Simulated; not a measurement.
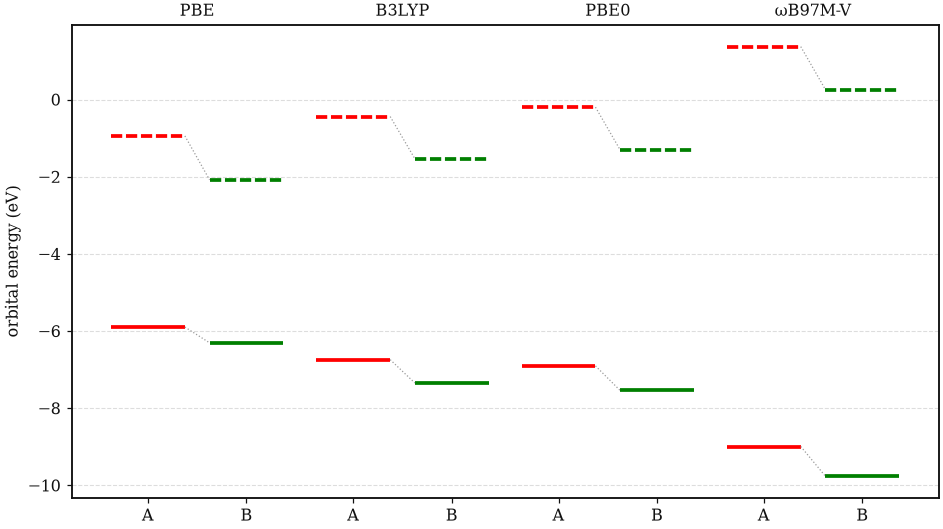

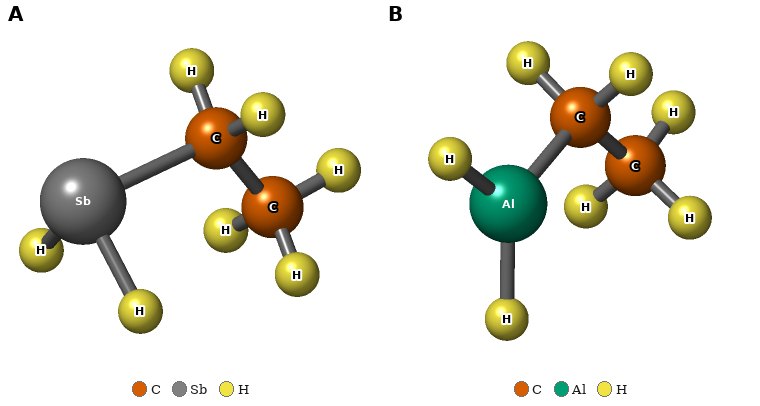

One change: A, C₂H₇Sb (SMILES C[CH2][SbH2]), becomes B, C₂H₇Al (SMILES C[CH2][AlH2]). SbH₂ on C is replaced by AlH₂. HOMO (solid) and LUMO (dashed) computed in def2-TZVPP at PBE0-D4/def2-TZVP geometries, both minima by their frequencies, gas phase. Empty levels above zero depend strongly on the basis.

What does the change do to HOMO and LUMO?

Answer. PBE: the HOMO falls by 0.41 eV, the LUMO falls by 1.14 eV, and the separation goes from 4.95 to 4.22 eV. B3LYP: the HOMO falls by 0.60 eV, the LUMO falls by 1.09 eV, and the separation goes from 6.30 to 5.81 eV. PBE0: the HOMO falls by 0.64 eV, the LUMO falls by 1.11 eV, and the separation goes from 6.71 to 6.24 eV. ωB97M-V: the HOMO falls by 0.77 eV, the LUMO falls by 1.11 eV, and the separation goes from 10.36 to 10.02 eV.

Do the functionals agree on the effect?

Answer. They agree on the direction for both levels; the HOMO shift lies between −0.77 and −0.41 eV and the LUMO shift between −1.14 and −1.09 eV, while the separations themselves differ by up to 5.8 eV between functionals.

Note: core potentials past krypton; spin-orbit coupling is left out, and with Sb it can shift these values.
